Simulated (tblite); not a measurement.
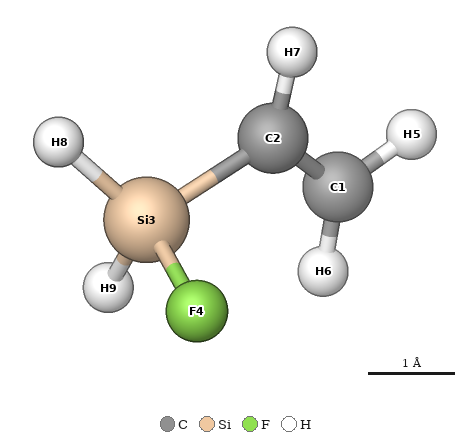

*The structure as given in the input (ball-and-stick view, seen at a tilt; atoms are numbered from 1 in the order of the input).*

Geometry relaxation, with input and output: C$_{2}$H$_{5}$FSi

The run: geometry relaxation of C$_{2}$H$_{5}$FSi, SMILES C=C[SiH2]F. Method and program: GFN2-xTB geometry optimisation, gas phase (tblite 0.8.0).

It belongs to a series of runs on one base structure; here: H on Si replaced by vinyl.

### Input file
```
{"job": {"kind": "relax", "xc": "GFN2-xTB", "basis": "xTB"}, "charge": 0, "multiplicity": 1}
C     -1.417800    -0.059800    -0.372800
C     -0.425100     0.607300     0.185100
Si     1.236600    -0.229100     0.251600
F      1.926400     0.010900    -1.265500
H     -2.393300     0.473200    -0.374500
H     -1.324700    -1.052100    -0.802200
H     -0.582300     1.609200     0.608100
H      2.046200     0.312300     1.353600
H      0.947700    -1.665800     0.391400
```

The first line tells a small driver script what to run in tblite; the rest is the geometry in Å.

Hardware: 1 CPU thread, shared host.

Command:
```bash
OMP_NUM_THREADS=1 python <driver script> task.json out
```

### The program's output
```
step      E/eV     max force
  0    -361.98184    1.733
  1    -362.06846    0.983
  2    -362.11376    0.735
  3    -362.13765    0.683
  4    -362.16169    0.380
  5    -362.17261    0.349
  6    -362.19800    0.326
  7    -362.20664    0.212
  8    -362.21052    0.167
  9    -362.21207    0.125
 10    -362.21415    0.164
 11    -362.21671    0.185
 12    -362.21891    0.139
 13    -362.22036    0.121
 14    -362.22162    0.134
 15    -362.22317    0.155
 16    -362.22470    0.123
 17    -362.22568    0.112
 18    -362.22626    0.101
 19    -362.22688    0.100
 20    -362.22769    0.117
 21    -362.22846    0.086
 22    -362.22892    0.049
 23    -362.22913    0.042
 24    -362.22932    0.049
 25    -362.22959    0.060
 26    -362.22987    0.046
 27    -362.23004    0.028
 28    -362.23012    0.023
 29    -362.23017    0.021
 30    -362.23023    0.023
 31    -362.23028    0.019
 32    -362.23032    0.017
 33    -362.23034    0.017
 34    -362.23037    0.018
 35    -362.23042    0.024
 36    -362.23048    0.023
 37    -362.23054    0.021
 38    -362.23059    0.021
 39    -362.23064    0.024
 40    -362.23072    0.033
 41    -362.23085    0.039
 42    -362.23104    0.051
 43    -362.23127    0.071
 44    -362.23163    0.089
 45    -362.23227    0.104
 46    -362.23328    0.118
 47    -362.23461    0.131
 48    -362.23588    0.081
 49    -362.23654    0.094
 50    -362.23624    0.219
 51    -362.23760    0.072
 52    -362.23818    0.058
 53    -362.23971    0.228
 54    -362.24109    0.066
 55    -362.24201    0.068
 56    -362.23281    0.450
 57    -362.24316    0.068
 58    -362.24402    0.070
 59    -362.24117    0.347
 60    -362.24652    0.066
 61    -362.24806    0.066
 62    -362.24319    0.395
 63    -362.25079    0.060
 64    -362.25224    0.052
 65    -362.25045    0.386
 66    -362.25493    0.060
 67    -362.25579    0.054
 68    -362.25641    0.130
 69    -362.25701    0.057
 70    -362.25719    0.043
 71    -362.25752    0.034
 72    -362.25771    0.043
 73    -362.25801    0.054
 74    -362.25852    0.077
 75    -362.25886    0.085
 76    -362.25908    0.054
 77    -362.25921    0.028
 78    -362.25931    0.049
 79    -362.25941    0.041
 80    -362.25961    0.041
 81    -362.25980    0.048
 82    -362.26018    0.061
 83    -362.26063    0.065
 84    -362.26096    0.064
 85    -362.25672    0.254
 86    -362.26122    0.051
 87    -362.26133    0.037
 88    -362.26157    0.035
 89    -362.26163    0.033
 90    -362.26173    0.022
 91    -362.26183    0.034
 92    -362.26192    0.024
 93    -362.26201    0.026
 94    -362.26207    0.019
 95    -362.26210    0.028
 96    -362.26213    0.023
 97    -362.26214    0.011
 98    -362.26217    0.017
 99    -362.26218    0.013
100    -362.26220    0.009
```

### Trajectory as extended XYZ (Å, eV, eV/Å), 12 of the 101 frames kept, from step=0 to step=100
```
9
Properties=species:S:1:pos:R:3:forces:R:3 step=0 energy=-361.98184
C    -1.4178   -0.0598   -0.3728   -1.3940   1.0210   0.1370
C    -0.4251    0.6073    0.1851    0.4200   0.2200   0.1610
Si    1.2366   -0.2291    0.2516    0.7040  -0.0300  -0.7260
F     1.9264    0.0109   -1.2655   -0.4430  -0.2670   1.5190
H    -2.3933    0.4732   -0.3745    0.4520  -0.9370  -0.3550
H    -1.3247   -1.0521   -0.8022   -0.1490   0.4110   0.1530
H    -0.5823    1.6092    0.6081   -0.0200  -0.5480  -0.2800
H     2.0462    0.3123    1.3536    0.0820  -0.0830  -0.4350
H     0.9477   -1.6658    0.3914    0.3490   0.2130  -0.1750
9
Properties=species:S:1:pos:R:3:forces:R:3 step=9 energy=-362.21207
C    -1.4896   -0.0021   -0.3640    0.0250  -0.0210   0.0120
C    -0.4487    0.6064    0.1863    0.0390  -0.0620   0.0370
Si    1.2302   -0.2462    0.2774   -0.0490  -0.0030   0.0260
F     1.9702   -0.0149   -1.1383    0.0590   0.0200   0.0170
H    -2.4800    0.4205   -0.4367    0.0490   0.1150   0.0110
H    -1.3800   -0.9911   -0.7812   -0.0830  -0.0180   0.0030
H    -0.5626    1.6025    0.6008   -0.0550  -0.0760  -0.0440
H     2.1236    0.3237    1.2800   -0.0570  -0.0110  -0.0760
H     1.0504   -1.6927    0.3506    0.0720   0.0560   0.0150
9
Properties=species:S:1:pos:R:3:forces:R:3 step=18 energy=-362.22626
C    -1.5106   -0.0059   -0.3644    0.0020   0.0030  -0.0210
C    -0.4515    0.5685    0.1862    0.0040  -0.0070  -0.0010
Si    1.2415   -0.2562    0.2763   -0.0410   0.0100   0.0240
F     2.0115    0.0017   -1.1201   -0.0230   0.0010   0.0090
H    -2.4675    0.4883   -0.4419   -0.0050  -0.0150   0.0230
H    -1.4629   -1.0009   -0.7759   -0.0230  -0.0190  -0.0200
H    -0.5793    1.5672    0.5886    0.1010  -0.0070  -0.0070
H     2.1197    0.3495    1.2684   -0.0510  -0.0070  -0.0030
H     1.1127   -1.7062    0.3576    0.0360   0.0410  -0.0050
9
Properties=species:S:1:pos:R:3:forces:R:3 step=27 energy=-362.23004
C    -1.5234   -0.0051   -0.3644    0.0150   0.0070  -0.0220
C    -0.4499    0.5508    0.1761    0.0150   0.0170  -0.0050
Si    1.2421   -0.2645    0.2756    0.0130  -0.0110   0.0060
F     2.0126    0.0139   -1.1162    0.0010  -0.0040   0.0060
H    -2.4718    0.5059   -0.4309   -0.0150  -0.0020   0.0110
H    -1.4985   -0.9993   -0.7803   -0.0110  -0.0210   0.0100
H    -0.5423    1.5547    0.5733   -0.0110   0.0200   0.0060
H     2.0873    0.3647    1.2813   -0.0170  -0.0110  -0.0030
H     1.1575   -1.7150    0.3605    0.0100   0.0060  -0.0110
9
Properties=species:S:1:pos:R:3:forces:R:3 step=36 energy=-362.23048
C    -1.5242   -0.0042   -0.3638    0.0040   0.0060  -0.0020
C    -0.4485    0.5548    0.1690    0.0140  -0.0040   0.0160
Si    1.2413   -0.2653    0.2730    0.0150  -0.0100   0.0120
F     2.0191    0.0132   -1.1143    0.0080   0.0100   0.0010
H    -2.4730    0.5063   -0.4245   -0.0230   0.0000  -0.0010
H    -1.5032   -1.0015   -0.7723   -0.0050  -0.0160   0.0000
H    -0.5420    1.5593    0.5661    0.0050   0.0080  -0.0110
H     2.0759    0.3604    1.2898   -0.0070  -0.0060  -0.0070
H     1.1682   -1.7170    0.3518   -0.0120   0.0130  -0.0070
9
Properties=species:S:1:pos:R:3:forces:R:3 step=45 energy=-362.23227
C    -1.5337   -0.0136   -0.3394    0.0090  -0.0010   0.0330
C    -0.4429    0.5611    0.1435    0.0540   0.0310  -0.0830
Si    1.2455   -0.2619    0.2570    0.0180  -0.0420   0.0630
F     2.0930    0.0570   -1.0811   -0.0420   0.0330   0.0410
H    -2.4810    0.4973   -0.3974   -0.0560   0.0470  -0.0150
H    -1.5350   -1.0289   -0.6979    0.0240  -0.0590   0.0040
H    -0.5189    1.5900    0.4782    0.0030  -0.0160   0.0180
H     2.0304    0.3211    1.3405   -0.0120  -0.0310  -0.0590
H     1.1562   -1.7161    0.2714    0.0020   0.0380  -0.0030
9
Properties=species:S:1:pos:R:3:forces:R:3 step=55 energy=-362.24201
C    -1.5594   -0.0333   -0.2613    0.0430  -0.0110   0.0520
C    -0.4196    0.5805    0.0192    0.0040   0.0040   0.0100
Si    1.2445   -0.2682    0.2229    0.0030  -0.0120   0.0010
F     2.2628    0.2269   -0.9284   -0.0590   0.0170   0.0010
H    -2.5032    0.4880   -0.3188    0.0160  -0.0090  -0.0590
H    -1.5944   -1.0968   -0.4346   -0.0480  -0.0080   0.0030
H    -0.4469    1.6504    0.1874   -0.0040   0.0500  -0.0140
H     1.8867    0.1652    1.4571    0.0130  -0.0360   0.0050
H     1.1430   -1.7067    0.0314    0.0310   0.0050   0.0010
9
Properties=species:S:1:pos:R:3:forces:R:3 step=64 energy=-362.25224
C    -1.5719   -0.0366   -0.2053    0.0140  -0.0020   0.0200
C    -0.4091    0.5791   -0.0516   -0.0090   0.0340   0.0380
Si    1.2419   -0.2777    0.2109    0.0140  -0.0070   0.0230
F     2.3128    0.3583   -0.8155   -0.0310   0.0020  -0.0110
H    -2.5044    0.4990   -0.3059    0.0170  -0.0120  -0.0460
H    -1.6443   -1.1128   -0.2345   -0.0090   0.0260   0.0190
H    -0.4062    1.6650   -0.0332    0.0030  -0.0390  -0.0120
H     1.8012    0.0270    1.5237   -0.0160  -0.0190  -0.0200
H     1.1936   -1.6954   -0.1138    0.0160   0.0170  -0.0110
9
Properties=species:S:1:pos:R:3:forces:R:3 step=73 energy=-362.25801
C    -1.5844   -0.0308   -0.1595    0.0450   0.0100   0.0290
C    -0.4041    0.5674   -0.0899   -0.0330  -0.0350  -0.0140
Si    1.2404   -0.2879    0.2148    0.0090   0.0010   0.0150
F     2.3104    0.4839   -0.7152    0.0120  -0.0110   0.0160
H    -2.5001    0.5097   -0.3460    0.0040   0.0030   0.0000
H    -1.6904   -1.0961   -0.0288    0.0050   0.0060  -0.0030
H    -0.3675    1.6418   -0.2333   -0.0070   0.0120   0.0040
H     1.7448   -0.1125    1.5730   -0.0310   0.0160  -0.0330
H     1.2645   -1.6695   -0.2403   -0.0030  -0.0020  -0.0140
9
Properties=species:S:1:pos:R:3:forces:R:3 step=82 energy=-362.26018
C    -1.5855   -0.0236   -0.1165    0.0290  -0.0360  -0.0140
C    -0.3979    0.5625   -0.1358   -0.0130  -0.0200  -0.0210
Si    1.2391   -0.2930    0.1993    0.0270  -0.0030  -0.0490
F     2.3534    0.5372   -0.6246   -0.0310  -0.0220   0.0480
H    -2.5004    0.5090   -0.3254   -0.0130   0.0070   0.0160
H    -1.6946   -1.0749    0.1014   -0.0080   0.0330   0.0030
H    -0.3527    1.6201   -0.3692   -0.0100   0.0270   0.0010
H     1.6488   -0.1904    1.5940    0.0170  -0.0020  -0.0040
H     1.3034   -1.6410   -0.3483    0.0030   0.0170   0.0210
9
Properties=species:S:1:pos:R:3:forces:R:3 step=91 energy=-362.26183
C    -1.5906   -0.0076   -0.0691   -0.0100  -0.0300   0.0050
C    -0.3940    0.5413   -0.2121    0.0070   0.0330   0.0030
Si    1.2372   -0.3024    0.1801    0.0220   0.0000  -0.0020
F     2.3836    0.6296   -0.4698   -0.0180  -0.0180   0.0070
H    -2.5043    0.5200   -0.2984    0.0090  -0.0060  -0.0030
H    -1.7118   -1.0200    0.2844   -0.0020   0.0260  -0.0030
H    -0.3395    1.5629   -0.5748   -0.0020  -0.0200   0.0070
H     1.5468   -0.3207    1.6050   -0.0100  -0.0010  -0.0190
H     1.3863   -1.5971   -0.4705    0.0040   0.0140   0.0050
9
Properties=species:S:1:pos:R:3:forces:R:3 step=100 energy=-362.26220
C    -1.5911    0.0063   -0.0369    0.0020   0.0030   0.0010
C    -0.3922    0.5264   -0.2521   -0.0010   0.0050   0.0010
Si    1.2369   -0.3074    0.1696    0.0020   0.0010  -0.0040
F     2.3912    0.6821   -0.3701   -0.0070  -0.0040   0.0050
H    -2.5036    0.5222   -0.2948    0.0020   0.0000   0.0010
H    -1.7161   -0.9669    0.4108    0.0010   0.0000  -0.0030
H    -0.3348    1.5107   -0.7047   -0.0010  -0.0080   0.0000
H     1.4743   -0.4117    1.6031    0.0020   0.0030   0.0020
H     1.4490   -1.5557   -0.5501    0.0000   0.0000  -0.0020
```

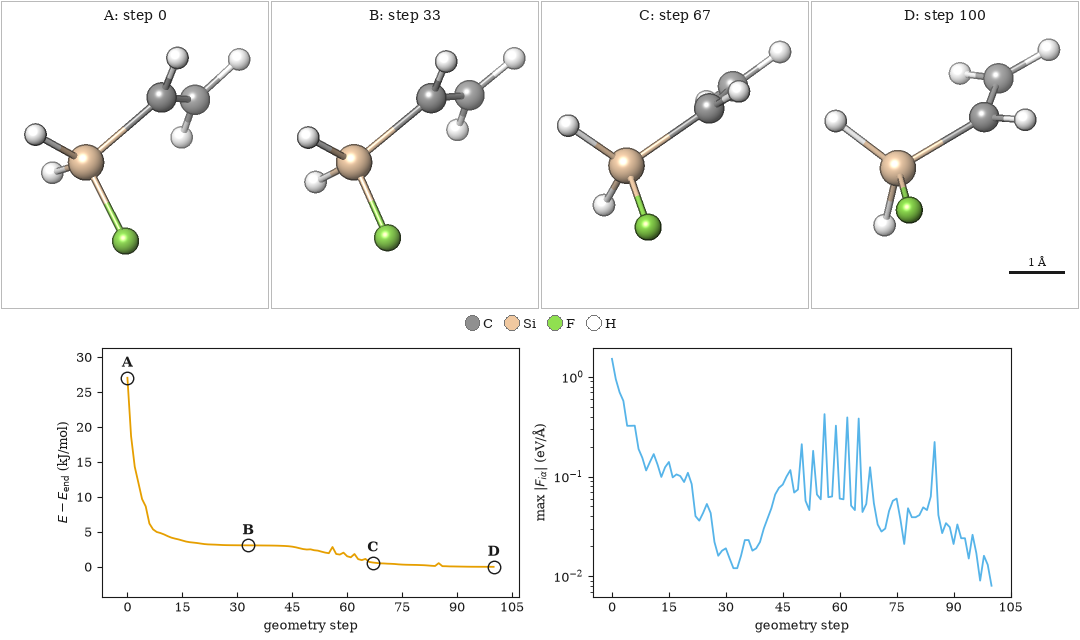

*Frames of the relaxation (ball-and-stick view, seen at a tilt) above the curves, on which the letters mark them (steps are counted from 0).*

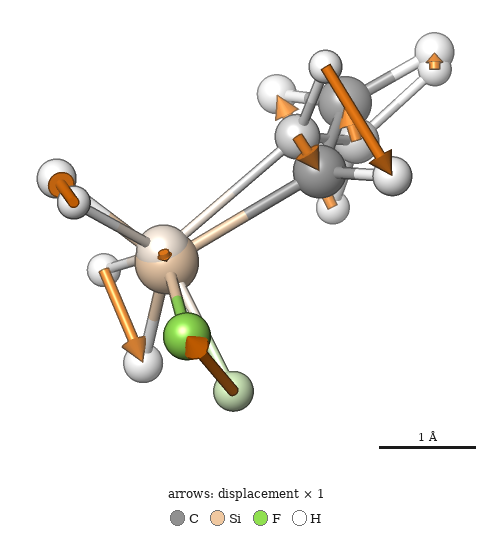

*Start (faint) and end (solid) with the displacements as orange arrows, at true length (ball-and-stick view, seen at a tilt). The two geometries are laid on each other by the best rigid fit.*

H7 moves most after the best rigid fit: 1.34 Å. Largest moves by element: H 1.34 Å, F 1.17 Å, C 0.44 Å, Si 0.13 Å. Among the contacts that change: Si3–F4 1.684 → 1.613 Å, C1–H5 1.112 → 1.080 Å, C2–Si3 1.862 → 1.878 Å, C2–H7 1.099 → 1.085 Å. Among the angles that change: F4–Si3–H8 113.4° → 104.9°, C2–C1–H5 114.7° → 122.6°, C2–Si3–H9 105.5° → 113.3°. After 100 geometry steps the energy has fallen by 27.1 kJ/mol. Largest force component: 1.5 eV/Å at the start, 0.008 eV/Å at the end. (Atoms are counted from 1 in the order of the input.)

### Summary

| quantity | value |
| --- | --- |
| outcome | converged |
| total energy | −362.2622 eV |
| peak memory | 0.18 GiB |

Cost: the GFN2-xTB geometry optimisation behind this (9 atoms in its input) took 0.36 s on one thread of Arm Neoverse V1. The machine was shared, so the time is rough.
